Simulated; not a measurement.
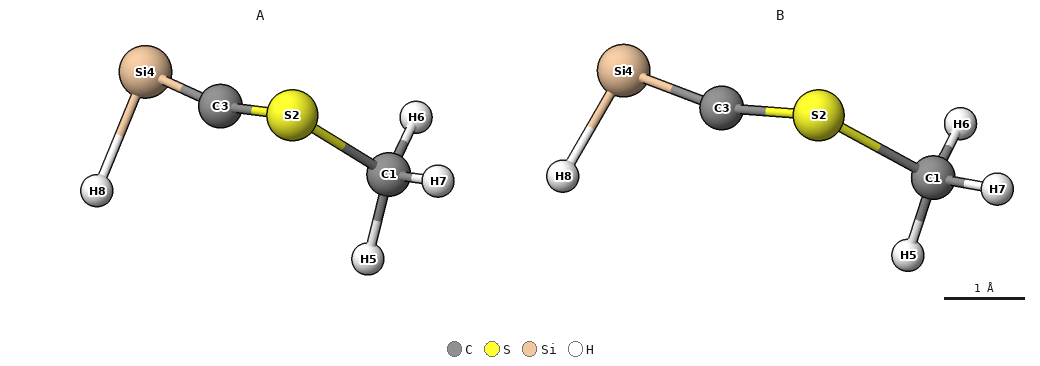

Two geometries of C2H4SSi, drawn at one scale. One is the start of a relaxation, the other its converged end. Style: ball-and-stick. Shown from a free direction.

Computed with RKS PBE-D4/def2-SVP. Settings: force threshold 0.03 eV/Å; at most 250 steps.

Which one is relaxed?

Answer. Structure B is the relaxed one. The atom that moves furthest after the best rigid fit is H8 (0.72 Å). Largest moves by element: H 0.72 Å, Si 0.53 Å, C 0.32 Å, S 0.10 Å. Among the contacts that change: S2–Si4 2.882 → 3.333 Å, C3–Si4 1.494 → 1.728 Å, S2–C3 1.404 → 1.625 Å, C1–H7 0.956 → 1.108 Å. Among the angles between lasting bonds that change: C1–S2–C3 91.9° → 106.8°, S2–C1–H7 92.4° → 107.1°, C3–Si4–H8 82.1° → 92.3°. After 9 accepted moves (11 points after the start) the energy has fallen by 4.528 eV. The largest force component goes from 11 to 0.027 eV/Å. The line search rejected the trial steps at points 6, 8 of the run, counted from 0. The forces were under the threshold at step 9 (counted from 0), but the run went on from there.

Cost: the run behind this (8 atoms in its input) needed 20 s of wall time on 2 threads of Arm Neoverse V1. The command was `dft run in.yaml --threads 2 --pin off --events-out ev --progress --plain --max-ram 4352MiB`. The host was shared, and the program was a development build.
